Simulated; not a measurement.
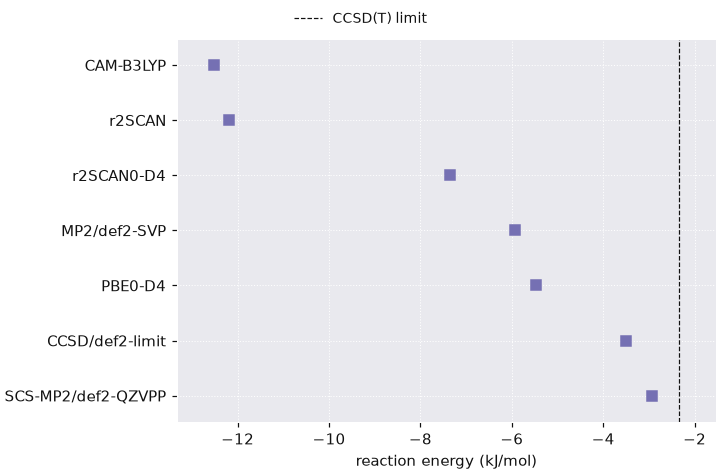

Electronic reaction energy of C₂H₆Cl₂InN (C[N](C)[In]([Cl])[Cl]) + CH₄O (CO) → CH₃Cl₂InO (C[O][In]([Cl])[Cl]) + C₂H₇N (CNC) (SMILES in brackets) at several levels (functionals in def2-TZVPP unless a basis is named), isolated molecules at PBE0-D4 triple-zeta geometries, minima by their frequencies, no zero-point or thermal terms. The line is frozen-core CCSD(T) at the basis limit (MP2 extrapolated from triple and quadruple zeta, plus CCSD(T) less MP2 in a smaller set). No dispersion term is added to CAM-B3LYP and r2SCAN. The distance of MP2/def2-SVP and SCS-MP2/def2-QZVPP to the limit includes basis error. Core potentials past Kr.

Question: What range do the values span, the line included?

Answer: From −12.5 kJ/mol (CAM-B3LYP) to −2.3 kJ/mol (CCSD(T) limit).

Question: What do zero-point energy and temperature add?

Answer: Zero-point change 2.3 kJ/mol; at 298.15 K and 1 bar the CCSD(T) limit plus thermal terms gives an enthalpy of reaction of −1.3 and a free energy of −5.1 kJ/mol (harmonic PBE0-D4 modes, ideal gas).

Known limits of this run: outer-core shells are correlated without core-valence functions, which makes the correlated values less sure; spin-orbit coupling is left out, and with In it can shift these values; one conformer of each flexible molecule.
